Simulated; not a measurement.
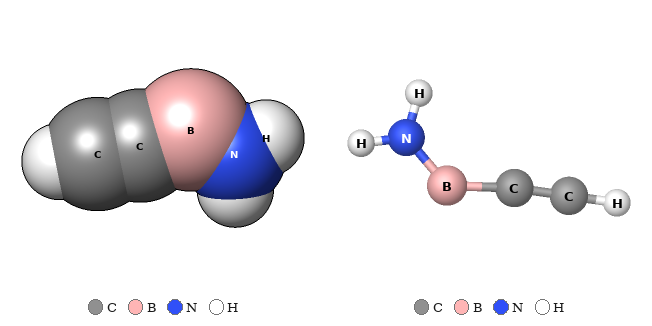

Two views of one molecule.

The species is neutral and a spin doublet. Computed geometry: PBE0-D4/def2-TZVP optimisation. No frequency run is at hand to confirm it as a minimum.

Description:

It has 7 atoms: 2 carbon, 3 hydrogen, 1 boron and 1 nitrogen (C2H3BN). The point group is Cs. It is an open-shell species. All atoms lie on one plane. Coordination: 2 C linear; 1 B bent; 1 N trigonal planar.

The parts below concern this one geometry. Atoms keep their numbers from picture to picture.

**Dipole moment**

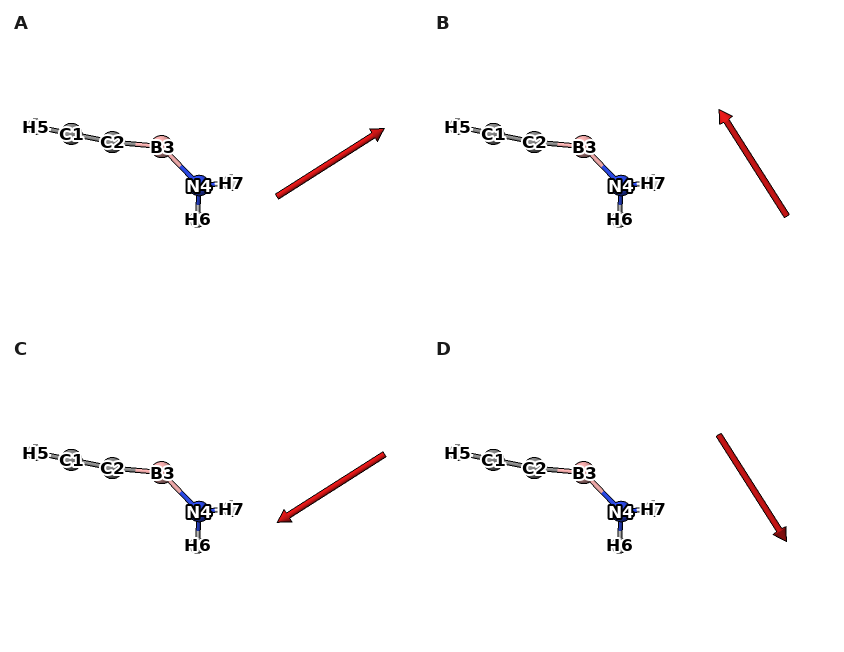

The same molecule four times, each with an arrow. No frequency run is at hand to confirm it as a minimum. Level of theory: UKS PBE0-D4/def2-TZVP.

**Which arrow points along the dipole moment, from the negative to the positive end?**

D. The dipole moment is 1.94 D; it points from the side of H5 to the side of H6 (the outermost atoms at the two ends).

**Electronic properties**

No frequency run is at hand to confirm it as a minimum. Method: UHF-CCSD(T), frozen core/def2-TZVPP.

**What is the T1 diagnostic?**

0.029.

**What is the ⟨S²⟩ of the determinant?**

0.871.

**Charges**

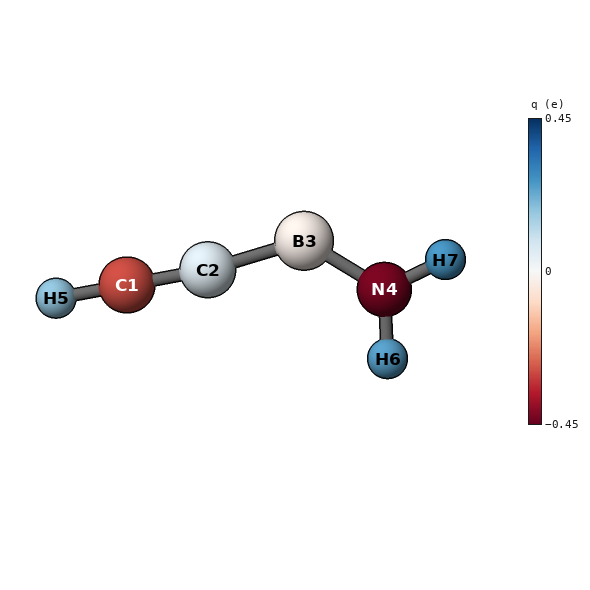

Atoms are coloured by their Mulliken charges. No frequency run is at hand to confirm it as a minimum. Properties computed with UKS PBE0-D4/def2-TZVP.

**Which atom carries the highest charge (most positive or least negative)?**

H7 (0.26 e).

**And the lowest?**

N4 (−0.42 e).

Give the Mulliken charges atom by atom.

```json
{"atom": "C1", "value (e)": "−0.29"}
{"atom": "C2", "value (e)": "0.05"}
{"atom": "B3", "value (e)": "−0.03"}
{"atom": "N4", "value (e)": "−0.42"}
{"atom": "H5", "value (e)": "0.18"}
{"atom": "H6", "value (e)": "0.24"}
{"atom": "H7", "value (e)": "0.26"}
```

Mulliken values depend strongly on the basis set and can even reverse the polarity of a bond.

Wall times with 7 atoms in the input: PBE0-D4/def2-TZVP, 26 s; CCSD(T)/def2-TZVPP, 2.2 min. They ran on 2 threads of Arm Neoverse V1. Launch command: `dft run in.yaml --threads 2 --pin off --events-out ev --progress --plain --max-ram 4352MiB`. Each time covers all that its run computed. The hosts were shared, so the times are rough. The program was a development build.
